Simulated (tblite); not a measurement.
## Geometry relaxation of C₆H₆F₂ (part 1 of 2)

C₆H₆F₂, computed with GFN2-xTB geometry optimisation, gas phase (tblite 0.8.0).

It belongs to a series of runs on one base structure; here: constitutional isomer.

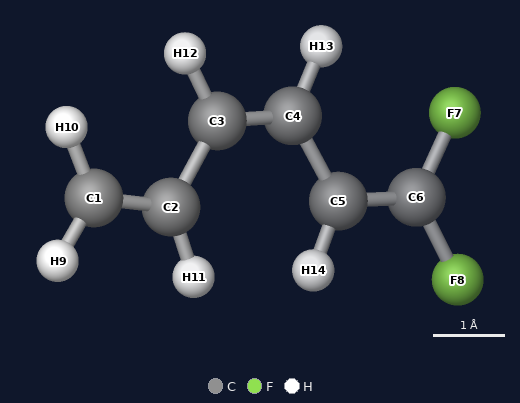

*The input geometry (ball-and-stick view, seen at an oblique angle; atoms are numbered from 1 in the order of the input).*

### Input file
```
{"job": {"kind": "relax", "xc": "GFN2-xTB", "basis": "xTB"}, "charge": 0, "multiplicity": 1}
C     -2.662100    -0.013600    -0.793800
C     -1.361700    -0.205900    -0.605500
C     -0.708900     0.629200     0.385600
C      0.547200     0.592200     0.698900
C      1.400100    -0.374600     0.066100
C      2.699100    -0.433700     0.380700
F      3.236200     0.405600     1.319100
F      3.489100    -1.351800    -0.250900
H     -3.188700    -0.626900    -1.519800
H     -3.210100     0.763600    -0.217500
H     -0.906900    -0.973900    -1.179700
H     -1.331200     1.379700     0.909400
H      0.919800     1.272400     1.471800
H      1.077500    -1.062900    -0.686700
```

The first line tells a small driver script what to run in tblite; the rest is the geometry in Å.

Launch command:
```bash
OMP_NUM_THREADS=1 python <driver script> task.json out
```

### What the program printed
```
step      E/eV     max force
  0    -687.75936    2.991
  1    -687.90744    2.325
  2    -688.01674    0.900
  3    -688.08832    0.908
  4    -688.14817    1.008
  5    -688.18865    0.669
  6    -688.20788    0.364
  7    -688.22086    0.333
  8    -688.22835    0.315
  9    -688.23351    0.283
 10    -688.23813    0.225
 11    -688.24385    0.253
 12    -688.24855    0.241
 13    -688.25211    0.174
 14    -688.25431    0.107
 15    -688.25580    0.099
 16    -688.25654    0.068
 17    -688.25684    0.049
 18    -688.25703    0.048
 19    -688.25721    0.046
 20    -688.25735    0.035
 21    -688.25744    0.028
 22    -688.25754    0.031
 23    -688.25770    0.064
 24    -688.25797    0.090
 25    -688.25831    0.085
 26    -688.25861    0.046
 27    -688.25881    0.041
 28    -688.25894    0.040
 29    -688.25905    0.046
 30    -688.25914    0.031
 31    -688.25920    0.024
 32    -688.25925    0.025
 33    -688.25931    0.026
 34    -688.25937    0.024
 35    -688.25940    0.016
 36    -688.25943    0.016
 37    -688.25945    0.014
 38    -688.25947    0.017
 39    -688.25951    0.018
 40    -688.25954    0.014
 41    -688.25956    0.012
 42    -688.25958    0.011
 43    -688.25959    0.009
```

### Trajectory as extended XYZ (Å, eV, eV/Å), 34 of the 44 frames kept, from step=0 to step=43
```
14
Properties=species:S:1:pos:R:3:forces:R:3 step=0 energy=-687.75936
C    -2.6621   -0.0136   -0.7938   -0.8280   0.2720   0.0160
C    -1.3617   -0.2059   -0.6055   -0.9830   0.9520   0.7500
C    -0.7089    0.6292    0.3856   -2.9060   0.5360  -0.4630
C     0.5472    0.5922    0.6989    2.2710  -0.1810   0.7260
C     1.4001   -0.3746    0.0661    1.5600   0.3780   0.6310
C     2.6991   -0.4337    0.3807   -0.2760  -0.0280  -0.1070
F     3.2362    0.4056    1.3191    0.2420  -1.3470  -1.1780
F     3.4891   -1.3518   -0.2509    0.0330   1.1750   1.1300
H    -3.1887   -0.6269   -1.5198   -0.1630   0.3670   0.2860
H    -3.2101    0.7636   -0.2175    0.3380  -0.8270  -0.6990
H    -0.9069   -0.9739   -1.1797    0.6440  -0.2290  -0.0730
H    -1.3312    1.3797    0.9094    0.0830  -0.6020  -0.5430
H     0.9198    1.2724    1.4718    0.2460  -0.4690  -0.4360
H     1.0775   -1.0629   -0.6867   -0.2600   0.0020  -0.0390
14
Properties=species:S:1:pos:R:3:forces:R:3 step=1 energy=-687.90744
C    -2.6740   -0.0097   -0.7935   -0.6860  -0.0350  -0.2290
C    -1.3757   -0.1923   -0.5948   -0.4910  -0.0910  -0.1170
C    -0.7504    0.6369    0.3790    2.2220  -0.0410   0.4990
C     0.5796    0.5896    0.7093   -2.2090  -0.2450  -0.6810
C     1.4224   -0.3692    0.0751   -0.4800   0.0030  -0.2670
C     2.6951   -0.4342    0.3792    0.9680  -0.1380   0.1450
F     3.2397    0.3863    1.3023    0.5120  -0.8940  -0.6770
F     3.4896   -1.3350   -0.2348    0.3560   0.7320   0.8040
H    -3.1910   -0.6216   -1.5157   -0.2910   0.2220   0.1160
H    -3.2053    0.7517   -0.2275   -0.0750  -0.3390  -0.3560
H    -0.8977   -0.9771   -1.1807    0.2140   0.4380   0.4250
H    -1.3300    1.3711    0.9016   -0.4540   0.0770  -0.0660
H     0.9233    1.2657    1.4656    0.4600  -0.0420   0.0560
H     1.0738   -1.0628   -0.6873   -0.0480   0.3530   0.3490
14
Properties=species:S:1:pos:R:3:forces:R:3 step=3 energy=-688.08832
C    -2.6936   -0.0113   -0.8005   -0.0770  -0.0890  -0.0950
C    -1.3995   -0.1876   -0.5924    0.1920  -0.0190   0.0700
C    -0.7300    0.6398    0.3834   -0.8710   0.0000  -0.2570
C     0.5522    0.5815    0.7021    0.6460  -0.0580   0.1930
C     1.4273   -0.3660    0.0736   -0.3830   0.0820  -0.0720
C     2.7025   -0.4370    0.3783   -0.0220  -0.0160  -0.0340
F     3.2675    0.3498    1.2766    0.7210  -0.1050   0.1190
F     3.5118   -1.3066   -0.2011    0.7060  -0.0270   0.1870
H    -3.2067   -0.6135   -1.5130   -0.4550  -0.0730  -0.2040
H    -3.2109    0.7384   -0.2424   -0.4250   0.1290  -0.0140
H    -0.8866   -0.9607   -1.1642    0.0400   0.3570   0.3240
H    -1.3441    1.3678    0.8941   -0.1690  -0.0180  -0.0820
H     0.9398    1.2562    1.4594    0.1740  -0.2350  -0.1910
H     1.0698   -1.0511   -0.6761   -0.0760   0.0720   0.0550
14
Properties=species:S:1:pos:R:3:forces:R:3 step=4 energy=-688.14817
C    -2.7070   -0.0144   -0.8070    0.2510  -0.0770   0.0170
C    -1.4095   -0.1857   -0.5898   -0.0440   0.1710   0.1210
C    -0.7346    0.6412    0.3807   -0.9910   0.0540  -0.1770
C     0.5478    0.5753    0.7014    0.6110   0.0920   0.2270
C     1.4209   -0.3625    0.0707    0.5470   0.0520   0.2410
C     2.7068   -0.4392    0.3771   -0.5930   0.0310  -0.1570
F     3.3004    0.3256    1.2640    0.5810   0.2750   0.4330
F     3.5410   -1.2903   -0.1768    0.6160  -0.3540  -0.1540
H    -3.2263   -0.6103   -1.5160   -0.4220  -0.1640  -0.2770
H    -3.2239    0.7334   -0.2516   -0.4690   0.2170   0.0580
H    -0.8793   -0.9425   -1.1467    0.0940   0.0680   0.0880
H    -1.3565    1.3657    0.8880   -0.0910   0.0080  -0.0380
H     0.9537    1.2454    1.4516    0.0850  -0.1700  -0.1340
H     1.0658   -1.0423   -0.6679   -0.1760  -0.2030  -0.2470
14
Properties=species:S:1:pos:R:3:forces:R:3 step=5 energy=-688.18865
C    -2.7147   -0.0180   -0.8120   -0.1240   0.0140  -0.0070
C    -1.4203   -0.1813   -0.5863    0.0810   0.1150   0.0690
C    -0.7436    0.6431    0.3787   -0.6620   0.0970  -0.0030
C     0.5436    0.5717    0.7013    0.4290   0.1260   0.1380
C     1.4259   -0.3592    0.0724    0.0340  -0.0860   0.0070
C     2.7034   -0.4407    0.3740    0.5900  -0.0060   0.1560
F     3.3357    0.3100    1.2602    0.1450   0.2610   0.2910
F     3.5736   -1.2823   -0.1594    0.1380  -0.2770  -0.2280
H    -3.2488   -0.6101   -1.5225   -0.2230  -0.0870  -0.1440
H    -3.2416    0.7322   -0.2586   -0.3530   0.1040  -0.0110
H    -0.8713   -0.9272   -1.1315    0.0820  -0.0810  -0.0420
H    -1.3690    1.3650    0.8828   -0.0520   0.0630   0.0250
H     0.9670    1.2350    1.4444   -0.0020  -0.0690  -0.0490
H     1.0594   -1.0386   -0.6656   -0.0840  -0.1740  -0.2030
14
Properties=species:S:1:pos:R:3:forces:R:3 step=7 energy=-688.22086
C    -2.7272   -0.0193   -0.8160   -0.0460   0.0150   0.0020
C    -1.4258   -0.1760   -0.5843   -0.2970   0.0460  -0.0700
C    -0.7590    0.6472    0.3818    0.3090  -0.0120   0.1230
C     0.5455    0.5726    0.7004   -0.1330  -0.0670  -0.1690
C     1.4360   -0.3625    0.0742    0.1750  -0.1020   0.0070
C     2.7237   -0.4418    0.3782    0.2910  -0.0110   0.0740
F     3.3613    0.3121    1.2701   -0.0620   0.0440   0.0250
F     3.5972   -1.2895   -0.1594   -0.0950  -0.0420  -0.0760
H    -3.2701   -0.6124   -1.5309   -0.0190   0.0350   0.0280
H    -3.2672    0.7343   -0.2646   -0.1720  -0.0740  -0.1180
H    -0.8641   -0.9208   -1.1238   -0.0260  -0.0180  -0.0180
H    -1.3805    1.3698    0.8828   -0.0620   0.1160   0.0870
H     0.9755    1.2282    1.4405   -0.0130   0.0410   0.0440
H     1.0540   -1.0425   -0.6711    0.1500   0.0280   0.0600
14
Properties=species:S:1:pos:R:3:forces:R:3 step=8 energy=-688.22835
C    -2.7323   -0.0194   -0.8171   -0.2610   0.0350  -0.0490
C    -1.4337   -0.1729   -0.5848    0.0220  -0.0240  -0.0160
C    -0.7612    0.6485    0.3849    0.3080  -0.0410   0.0540
C     0.5468    0.5716    0.6972   -0.1230  -0.0830  -0.1360
C     1.4444   -0.3658    0.0755    0.1560  -0.0370   0.0320
C     2.7358   -0.4423    0.3810    0.0250  -0.0070   0.0060
F     3.3688    0.3147    1.2749   -0.0570  -0.0250  -0.0400
F     3.6034   -1.2937   -0.1618   -0.0800   0.0190  -0.0120
H    -3.2779   -0.6126   -1.5334    0.0410   0.0620   0.0690
H    -3.2802    0.7337   -0.2692   -0.1150  -0.1040  -0.1270
H    -0.8623   -0.9193   -1.1218   -0.1360   0.0780   0.0360
H    -1.3855    1.3740    0.8847    0.0310   0.0510   0.0600
H     0.9777    1.2266    1.4399   -0.0410   0.0160   0.0040
H     1.0554   -1.0436   -0.6721    0.2300   0.0610   0.1200
14
Properties=species:S:1:pos:R:3:forces:R:3 step=9 energy=-688.23351
C    -2.7408   -0.0188   -0.8189    0.0760   0.0060   0.0180
C    -1.4378   -0.1709   -0.5849   -0.1520   0.0430   0.0150
C    -0.7605    0.6489    0.3872    0.1380  -0.0410  -0.0260
C     0.5479    0.5696    0.6937    0.0030  -0.0590  -0.0410
C     1.4531   -0.3685    0.0772   -0.0150   0.0420   0.0310
C     2.7442   -0.4427    0.3830   -0.0300  -0.0070  -0.0060
F     3.3737    0.3160    1.2777   -0.0320  -0.0550  -0.0610
F     3.6070   -1.2964   -0.1636   -0.0450   0.0420   0.0210
H    -3.2830   -0.6118   -1.5342    0.0140   0.0110   0.0120
H    -3.2916    0.7316   -0.2745   -0.1270  -0.0500  -0.0780
H    -0.8634   -0.9166   -1.1196   -0.1560   0.0740   0.0230
H    -1.3882    1.3773    0.8868    0.1300  -0.0300   0.0190
H     0.9786    1.2253    1.4391   -0.0610  -0.0160  -0.0380
H     1.0603   -1.0435   -0.6709    0.2560   0.0400   0.1140
14
Properties=species:S:1:pos:R:3:forces:R:3 step=10 energy=-688.23813
C    -2.7454   -0.0181   -0.8197    0.0430   0.0120   0.0130
C    -1.4438   -0.1684   -0.5846   -0.0010   0.0460   0.0690
C    -0.7582    0.6486    0.3883   -0.0600  -0.0270  -0.0860
C     0.5494    0.5671    0.6905    0.0750  -0.0070   0.0510
C     1.4592   -0.3696    0.0791   -0.0590   0.0780   0.0340
C     2.7500   -0.4431    0.3844   -0.1050   0.0050  -0.0170
F     3.3763    0.3161    1.2786    0.0220  -0.0390  -0.0300
F     3.6084   -1.2976   -0.1647    0.0090   0.0240   0.0220
H    -3.2864   -0.6111   -1.5345    0.0110  -0.0200  -0.0190
H    -3.3022    0.7291   -0.2799   -0.1250  -0.0060  -0.0360
H    -0.8672   -0.9137   -1.1179   -0.1620   0.0640   0.0110
H    -1.3874    1.3791    0.8886    0.1940  -0.0770  -0.0060
H     0.9779    1.2241    1.4378   -0.0610  -0.0310  -0.0570
H     1.0687   -1.0429   -0.6681    0.2190  -0.0220   0.0490
14
Properties=species:S:1:pos:R:3:forces:R:3 step=12 energy=-688.24855
C    -2.7573   -0.0151   -0.8210   -0.0140   0.0300   0.0240
C    -1.4569   -0.1602   -0.5800    0.0490   0.0210   0.0480
C    -0.7538    0.6466    0.3871   -0.2250   0.0160  -0.0840
C     0.5533    0.5614    0.6852    0.0640   0.0530   0.1190
C     1.4710   -0.3683    0.0853   -0.0800   0.0450  -0.0190
C     2.7601   -0.4435    0.3878   -0.0710   0.0350   0.0170
F     3.3843    0.3149    1.2800    0.1210   0.0020   0.0390
F     3.6120   -1.2997   -0.1666    0.0560   0.0140   0.0310
H    -3.2929   -0.6109   -1.5366    0.0380  -0.0660  -0.0560
H    -3.3357    0.7231   -0.2947   -0.0740   0.0670   0.0440
H    -0.8856   -0.9040   -1.1141   -0.0680  -0.0380  -0.0560
H    -1.3737    1.3796    0.8935    0.1660  -0.0440   0.0120
H     0.9732    1.2206    1.4325   -0.0080   0.0150  -0.0010
H     1.1012   -1.0449   -0.6606    0.0450  -0.1490  -0.1170
14
Properties=species:S:1:pos:R:3:forces:R:3 step=13 energy=-688.25211
C    -2.7626   -0.0131   -0.8210   -0.0590   0.0290   0.0150
C    -1.4620   -0.1566   -0.5774   -0.0040  -0.0140  -0.0130
C    -0.7541    0.6458    0.3853   -0.0990   0.0170  -0.0270
C     0.5540    0.5600    0.6849   -0.0090   0.0220   0.0550
C     1.4739   -0.3669    0.0873   -0.0380  -0.0130  -0.0540
C     2.7630   -0.4428    0.3897   -0.0190   0.0410   0.0330
F     3.3902    0.3143    1.2813    0.1100  -0.0020   0.0330
F     3.6144   -1.2999   -0.1665    0.0290   0.0360   0.0450
H    -3.2944   -0.6123   -1.5386    0.0640  -0.0500  -0.0320
H    -3.3513    0.7220   -0.3000   -0.0240   0.0570   0.0470
H    -0.8951   -0.9009   -1.1138   -0.0280  -0.0640  -0.0670
H    -1.3641    1.3791    0.8962    0.0730   0.0260   0.0460
H     0.9710    1.2199    1.4307    0.0150   0.0440   0.0360
H     1.1163   -1.0491   -0.6600   -0.0110  -0.1290  -0.1160
14
Properties=species:S:1:pos:R:3:forces:R:3 step=14 energy=-688.25431
C    -2.7667   -0.0114   -0.8207   -0.0680   0.0180   0.0040
C    -1.4655   -0.1548   -0.5763   -0.0440  -0.0290  -0.0480
C    -0.7552    0.6456    0.3838    0.0240   0.0080   0.0180
C     0.5537    0.5594    0.6854   -0.0520  -0.0140  -0.0120
C     1.4749   -0.3663    0.0873    0.0040  -0.0470  -0.0610
C     2.7643   -0.4416    0.3914    0.0130   0.0350   0.0330
F     3.3958    0.3138    1.2826    0.0700  -0.0110   0.0130
F     3.6161   -1.2993   -0.1656    0.0020   0.0520   0.0510
H    -3.2939   -0.6140   -1.5403    0.0690  -0.0260  -0.0070
H    -3.3612    0.7223   -0.3024    0.0120   0.0350   0.0350
H    -0.9016   -0.9001   -1.1149   -0.0160  -0.0590  -0.0570
H    -1.3569    1.3795    0.8988   -0.0030   0.0710   0.0620
H     0.9700    1.2204    1.4303    0.0180   0.0410   0.0390
H     1.1255   -1.0539   -0.6615   -0.0290  -0.0740  -0.0720
14
Properties=species:S:1:pos:R:3:forces:R:3 step=16 energy=-688.25654
C    -2.7723   -0.0092   -0.8200   -0.0100  -0.0010   0.0000
C    -1.4704   -0.1543   -0.5772   -0.0260   0.0000  -0.0170
C    -0.7565    0.6458    0.3829    0.0570  -0.0010   0.0330
C     0.5527    0.5580    0.6856   -0.0260  -0.0340  -0.0530
C     1.4756   -0.3677    0.0848    0.0240  -0.0290  -0.0150
C     2.7650   -0.4389    0.3942    0.0170   0.0090   0.0070
F     3.4037    0.3128    1.2842   -0.0090  -0.0020  -0.0020
F     3.6181   -1.2961   -0.1621    0.0030   0.0290   0.0290
H    -3.2902   -0.6169   -1.5424    0.0250   0.0000   0.0070
H    -3.3690    0.7245   -0.3024    0.0310   0.0020   0.0100
H    -0.9088   -0.9019   -1.1186   -0.0350  -0.0080  -0.0160
H    -1.3504    1.3828    0.9038   -0.0340   0.0430   0.0260
H     0.9695    1.2220    1.4310   -0.0050  -0.0210  -0.0190
H     1.1324   -1.0614   -0.6660   -0.0120   0.0150   0.0110
14
Properties=species:S:1:pos:R:3:forces:R:3 step=17 energy=-688.25684
C    -2.7732   -0.0090   -0.8199    0.0090  -0.0010   0.0030
C    -1.4713   -0.1542   -0.5777   -0.0020   0.0120   0.0060
C    -0.7564    0.6459    0.3833    0.0080   0.0000   0.0140
C     0.5525    0.5572    0.6848   -0.0010  -0.0200  -0.0320
C     1.4760   -0.3685    0.0840    0.0110  -0.0100   0.0010
C     2.7653   -0.4382    0.3948    0.0070   0.0020  -0.0010
F     3.4047    0.3127    1.2845   -0.0180   0.0090   0.0050
F     3.6185   -1.2950   -0.1609    0.0180   0.0100   0.0150
H    -3.2891   -0.6174   -1.5426    0.0080   0.0000   0.0020
H    -3.3689    0.7251   -0.3019    0.0220   0.0010   0.0070
H    -0.9102   -0.9026   -1.1195   -0.0390   0.0050  -0.0050
H    -1.3504    1.3842    0.9050   -0.0110   0.0110   0.0040
H     0.9694    1.2217    1.4307   -0.0080  -0.0360  -0.0330
H     1.1324   -1.0622   -0.6667   -0.0040   0.0160   0.0130
14
Properties=species:S:1:pos:R:3:forces:R:3 step=18 energy=-688.25703
C    -2.7736   -0.0088   -0.8198    0.0140   0.0010   0.0050
C    -1.4718   -0.1540   -0.5778    0.0110   0.0150   0.0180
C    -0.7563    0.6460    0.3839   -0.0280   0.0000  -0.0030
C     0.5525    0.5564    0.6837    0.0130  -0.0070  -0.0110
C     1.4766   -0.3692    0.0836    0.0010   0.0020   0.0060
C     2.7656   -0.4378    0.3951    0.0010  -0.0010  -0.0040
F     3.4049    0.3128    1.2848   -0.0200   0.0170   0.0110
F     3.6191   -1.2942   -0.1600    0.0280  -0.0010   0.0070
H    -3.2883   -0.6177   -1.5426   -0.0020   0.0010  -0.0010
H    -3.3685    0.7254   -0.3015    0.0130   0.0030   0.0070
H    -0.9118   -0.9029   -1.1202   -0.0340   0.0100   0.0000
H    -1.3506    1.3851    0.9057    0.0070  -0.0100  -0.0090
H     0.9692    1.2209    1.4299   -0.0040  -0.0350  -0.0320
H     1.1324   -1.0624   -0.6668    0.0000   0.0070   0.0060
14
Properties=species:S:1:pos:R:3:forces:R:3 step=20 energy=-688.25735
C    -2.7743   -0.0083   -0.8194    0.0000   0.0070   0.0040
C    -1.4728   -0.1527   -0.5772    0.0050  -0.0010   0.0090
C    -0.7568    0.6459    0.3845   -0.0290  -0.0040  -0.0200
C     0.5525    0.5545    0.6812    0.0110   0.0060   0.0130
C     1.4778   -0.3703    0.0832   -0.0060   0.0040  -0.0010
C     2.7667   -0.4372    0.3956   -0.0020  -0.0040  -0.0030
F     3.4043    0.3140    1.2860   -0.0220   0.0190   0.0120
F     3.6218   -1.2929   -0.1579    0.0270  -0.0030   0.0050
H    -3.2872   -0.6180   -1.5427   -0.0110   0.0070   0.0020
H    -3.3682    0.7260   -0.3009   -0.0040   0.0080   0.0070
H    -0.9167   -0.9027   -1.1213   -0.0030   0.0050   0.0030
H    -1.3500    1.3863    0.9068    0.0190  -0.0230  -0.0140
H     0.9688    1.2178    1.4270    0.0130  -0.0070  -0.0040
H     1.1334   -1.0628   -0.6668    0.0020  -0.0130  -0.0120
14
Properties=species:S:1:pos:R:3:forces:R:3 step=21 energy=-688.25744
C    -2.7745   -0.0080   -0.8192   -0.0090   0.0080   0.0020
C    -1.4732   -0.1523   -0.5768   -0.0060  -0.0090  -0.0030
C    -0.7572    0.6458    0.3843    0.0000  -0.0060  -0.0150
C     0.5524    0.5539    0.6804    0.0030   0.0010   0.0090
C     1.4781   -0.3706    0.0830   -0.0020  -0.0040  -0.0080
C     2.7671   -0.4371    0.3957   -0.0010  -0.0030   0.0000
F     3.4036    0.3148    1.2866   -0.0240   0.0140   0.0060
F     3.6233   -1.2925   -0.1571    0.0170   0.0050   0.0090
H    -3.2870   -0.6179   -1.5427   -0.0120   0.0100   0.0050
H    -3.3683    0.7263   -0.3006   -0.0080   0.0080   0.0060
H    -0.9186   -0.9025   -1.1216    0.0100  -0.0010   0.0010
H    -1.3493    1.3862    0.9068    0.0100  -0.0150  -0.0090
H     0.9690    1.2166    1.4259    0.0170   0.0050   0.0080
H     1.1339   -1.0632   -0.6671    0.0020  -0.0140  -0.0120
14
Properties=species:S:1:pos:R:3:forces:R:3 step=22 energy=-688.25754
C    -2.7749   -0.0075   -0.8189   -0.0150   0.0070   0.0010
C    -1.4736   -0.1522   -0.5765   -0.0140  -0.0140  -0.0130
C    -0.7575    0.6455    0.3839    0.0300  -0.0080  -0.0050
C     0.5523    0.5534    0.6799   -0.0020  -0.0050   0.0000
C     1.4783   -0.3710    0.0826    0.0040  -0.0120  -0.0130
C     2.7674   -0.4370    0.3958    0.0000  -0.0010   0.0020
F     3.4024    0.3159    1.2873   -0.0250   0.0080  -0.0010
F     3.6250   -1.2919   -0.1561    0.0060   0.0140   0.0140
H    -3.2871   -0.6177   -1.5425   -0.0140   0.0130   0.0070
H    -3.3684    0.7268   -0.3001   -0.0100   0.0070   0.0050
H    -0.9200   -0.9023   -1.1219    0.0190  -0.0070  -0.0010
H    -1.3485    1.3858    0.9067   -0.0010  -0.0040  -0.0020
H     0.9695    1.2156    1.4251    0.0170   0.0130   0.0150
H     1.1343   -1.0639   -0.6675    0.0040  -0.0110  -0.0090
```

The GFN2-xTB geometry optimisation behind this (14 atoms in its input) took 0.35 s of wall time on one thread of Arm Neoverse N1, with a peak memory of 0.18 GiB. The host was shared with other jobs.
